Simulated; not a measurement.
# Cl-GeGe-Cl chair monolayer: how its atoms lie

Cl-GeGe-Cl chair monolayer; a = 4.148 Å in the plane. The picture shows the structure after relaxing cell and atoms with PBE with D3(BJ) dispersion.

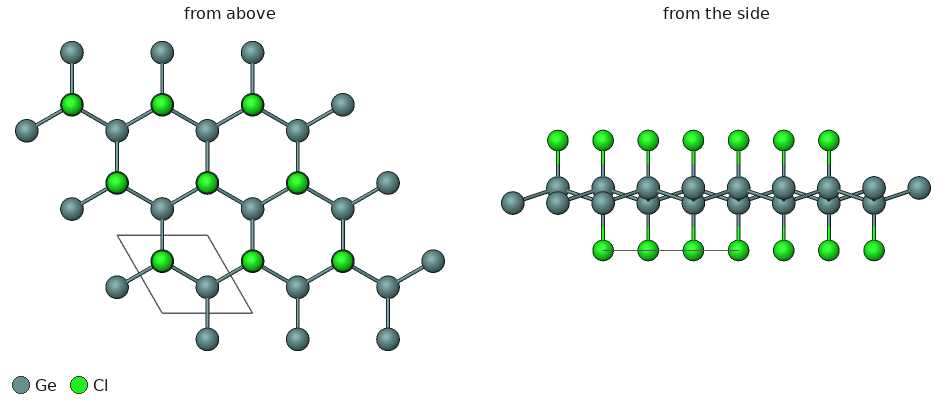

From bottom to top the planes hold Cl, Ge, Ge, Cl, and the layer measures 5.05 Å from the lowest to the highest nuclei. Each Ge has three Ge and one Cl neighbours, 2.18–2.49 Å away, at the corners of a distorted tetrahedron.

Measured cost: 45 s on 2 threads of Arm Neoverse V2, shared host (cell relaxation, PBE-D3(BJ), GeCl, 4 atoms, k-mesh 12×12×1, cutoff 420 eV).
